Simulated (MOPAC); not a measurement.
**C2H8OSi (SMILES OCC[SiH3]): MNDOD (COSMO dmso)**

Aim: the energy difference between two shapes of C2H8OSi at MNDOD (COSMO dmso), from 2 runs. 

Program for the calculation: MOPAC 23.2.5.

7 further runs of the same task are left out: 2 that didn't finish, 5 set aside as unsound or not needed.

## (1) The structure to begin with

C2H8OSi has 12 atoms, charge 0, and is taken as a singlet. SMILES: `OCC[SiH3]`. The coordinates come from a GFN2-xTB relaxation. This is one conformer, not always the lowest.

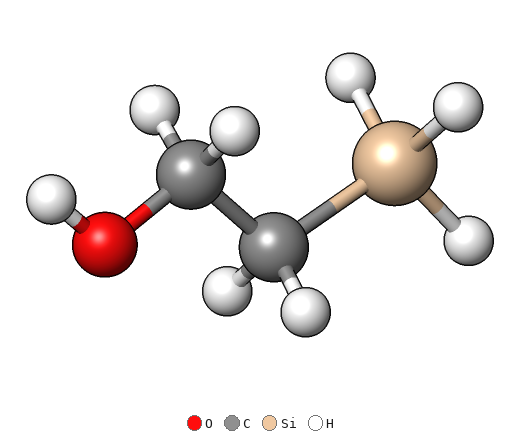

The structure, seen from a chosen angle (oxygen red, carbon grey, silicon light orange, hydrogen white).

## (2) Energy and gradient at MNDOD (COSMO dmso)

File mol.mop:

```
MNDOD GRADIENTS EPS=46.8 1SCF AUX(PRECISION=6) T=10M THREADS=1
C2H8OSi gradient

O     -2.162490 1     0.697030 1     0.507420 1
C     -0.831940 1     0.750310 1     0.032170 1
C     -0.179160 1    -0.601550 1     0.265070 1
Si     1.622220 1    -0.669380 1    -0.328540 1
H     -2.590100 1     1.545910 1     0.357210 1
H     -0.271450 1     1.534710 1     0.561700 1
H     -0.821920 1     0.992380 1    -1.040750 1
H     -0.778530 1    -1.357990 1    -0.244080 1
H     -0.241020 1    -0.827530 1     1.330480 1
H      2.420010 1     0.328280 1     0.389210 1
H      2.150070 1    -2.007960 1    -0.065390 1
H      1.684300 1    -0.384210 1    -1.764510 1
```

Started as:

```
$ mopac mol.mop
```

mol.out, shortened:

```text
MOPAC v23.2.5
MNDOD CALCULATION RESULTS
[...]
           Empirical Formula: C2 H8 O Si  =    12 atoms
      MOLECULAR POINT GROUP   :   Cs
[...]
     SCF FIELD WAS ACHIEVED
[...]
          FINAL HEAT OF FORMATION =        -58.25553 KCAL/MOL =    -243.74115 KJ/MOL
          VAN DER WAALS AREA      =        125.47 SQUARE ANGSTROMS
          DIELECTRIC ENERGY       =         -0.24847 EV
          COSMO AREA              =        125.47 SQUARE ANGSTROMS
          COSMO VOLUME            =        114.99 CUBIC ANGSTROMS
          GRADIENT NORM           =         86.48357          =       24.96566 PER ATOM
          IONIZATION POTENTIAL    =         11.492006 EV
          HOMO LUMO ENERGIES (EV) =        -11.492  1.754
          NO. OF FILLED LEVELS    =         13
          MOLECULAR WEIGHT        =         76.1701         POINT GROUP:  Cs
[...]
                             CARTESIAN COORDINATES
   1    O       -2.162490000     0.697030000     0.507420000
   2    C       -0.831940000     0.750310000     0.032170000
   3    C       -0.179160000    -0.601550000     0.265070000
   4   Si        1.622220000    -0.669380000    -0.328540000
   5    H       -2.590100000     1.545910000     0.357210000
   6    H       -0.271450000     1.534710000     0.561700000
   7    H       -0.821920000     0.992380000    -1.040750000
   8    H       -0.778530000    -1.357990000    -0.244080000
   9    H       -0.241020000    -0.827530000     1.330480000
  10    H        2.420010000     0.328280000     0.389210000
  11    H        2.150070000    -2.007960000    -0.065390000
  12    H        1.684300000    -0.384210000    -1.764510000
[...]
              NET ATOMIC CHARGES AND DIPOLE CONTRIBUTIONS
  ATOM NO.   TYPE          CHARGE      No. of ELECS.   s-Pop       p-Pop       d-Pop
    1          O          -0.368953        6.3690     1.82678     4.54217
    2          C           0.186322        3.8137     1.19930     2.61438
    3          C          -0.330452        4.3305     1.25212     3.07833
    4         Si           1.103233        2.8968     1.01461     1.66526     0.21689
    5          H           0.207036        0.7930     0.79296
    6          H          -0.001069        1.0011     1.00107
    7          H          -0.000620        1.0006     1.00062
    8          H           0.056471        0.9435     0.94353
    9          H           0.055602        0.9444     0.94440
   10          H          -0.303107        1.3031     1.30311
   11          H          -0.301689        1.3017     1.30169
   12          H          -0.302774        1.3028     1.30277
 DIPOLE           X         Y         Z       TOTAL
 POINT-CHG.     0.033     0.772    -0.293     0.826
 HYBRID        -0.282     0.604    -0.116     0.677
 SUM           -0.249     1.376    -0.409     1.457
[...]
 * JOB ENDED NORMALLY *
[...]
```

Run time: 0.04 s. Hardware: 1 thread of Arm Neoverse N1, shared host.

## (3) The distorted shape

File job.mop:

```
1SCF GRADIENTS EPS=46.8 MNDOD AUX(PRECISION=6) T=10M THREADS=1
C2H8OSi charge 0

O     -2.181654 +1     0.723385 +1     0.581647 +1
C     -1.001717 +1     0.738238 +1     0.042659 +1
C     -0.227825 +1    -0.552278 +1     0.218502 +1
Si     1.627273 +1    -0.643975 +1    -0.321581 +1
H     -2.645384 +1     1.430737 +1     0.310693 +1
H     -0.282614 +1     1.662563 +1     0.550025 +1
H     -0.805999 +1     0.984090 +1    -1.051521 +1
H     -0.789615 +1    -1.459444 +1    -0.261275 +1
H     -0.374348 +1    -0.793482 +1     1.295344 +1
H      2.429544 +1     0.304176 +1     0.410971 +1
H      2.108819 +1    -2.033786 +1    -0.070765 +1
H      1.724890 +1    -0.293030 +1    -1.817549 +1
```

Started as:

```
$ mopac job.mop
```

job.out, shortened:

```text
MOPAC v23.2.5
MNDOD CALCULATION RESULTS
[...]
           Empirical Formula: C2 H8 O Si  =    12 atoms
      MOLECULAR POINT GROUP   :   C1
[...]
     SCF FIELD WAS ACHIEVED
[...]
          FINAL HEAT OF FORMATION =        -32.72329 KCAL/MOL =    -136.91423 KJ/MOL
          VAN DER WAALS AREA      =        126.00 SQUARE ANGSTROMS
          DIELECTRIC ENERGY       =         -0.22721 EV
          COSMO AREA              =        126.00 SQUARE ANGSTROMS
          COSMO VOLUME            =        115.85 CUBIC ANGSTROMS
          GRADIENT NORM           =        300.41654          =       86.72279 PER ATOM
          IONIZATION POTENTIAL    =         10.900907 EV
          HOMO LUMO ENERGIES (EV) =        -10.901  1.519
          NO. OF FILLED LEVELS    =         13
          MOLECULAR WEIGHT        =         76.1701         POINT GROUP:  C1
[...]
              NET ATOMIC CHARGES AND DIPOLE CONTRIBUTIONS
  ATOM NO.   TYPE          CHARGE      No. of ELECS.   s-Pop       p-Pop       d-Pop
    1          O          -0.298495        6.2985     1.77619     4.52231
    2          C           0.204252        3.7957     1.19491     2.60084
    3          C          -0.329144        4.3291     1.27370     3.05544
    4         Si           1.113258        2.8867     1.02551     1.64635     0.21487
    5          H           0.215079        0.7849     0.78492
    6          H          -0.082018        1.0820     1.08202
    7          H          -0.011930        1.0119     1.01193
    8          H           0.048349        0.9517     0.95165
    9          H           0.042115        0.9579     0.95788
   10          H          -0.297385        1.2974     1.29738
   11          H          -0.296224        1.2962     1.29622
   12          H          -0.307857        1.3079     1.30786
 DIPOLE           X         Y         Z       TOTAL
 POINT-CHG.    -0.649     0.277    -0.290     0.763
 HYBRID        -0.339     0.498    -0.232     0.645
 SUM           -0.988     0.774    -0.522     1.359
[...]
 * JOB ENDED NORMALLY *
[...]
```

Run time: 0.04 s. Hardware: 1 thread of Arm Neoverse N1, shared host.

## (4) Results

At MNDOD (COSMO dmso):

| quantity | value |
| --- | --- |
| first shape: dipole moment | 1.46 D |
| first shape: HOMO energy | -11.49 eV |
| first shape: LUMO energy | 1.75 eV |
| first shape: HOMO–LUMO gap | 13.25 eV |
| first shape: heat of formation at this unrelaxed shape | -58.3 kcal/mol |
| first shape: largest force on an atom | 1.475 eV/Å |
| distorted shape: dipole moment | 1.36 D |
| distorted shape: HOMO energy | -10.90 eV |
| distorted shape: LUMO energy | 1.52 eV |
| distorted shape: HOMO–LUMO gap | 12.42 eV |
| distorted shape: heat of formation at this unrelaxed shape | -32.7 kcal/mol |
| distorted shape: largest force on an atom | 9.743 eV/Å |
| energy change with the atoms displaced | 1.107 eV |

What this shows: With the atoms displaced the energy rises by 1.11 eV (26 kcal/mol). The first shape isn't relaxed at this level, so the change isn't measured from a minimum. The largest force (first shape) is 1.48 eV/Å: the shape isn't a stationary point for this species at this level.
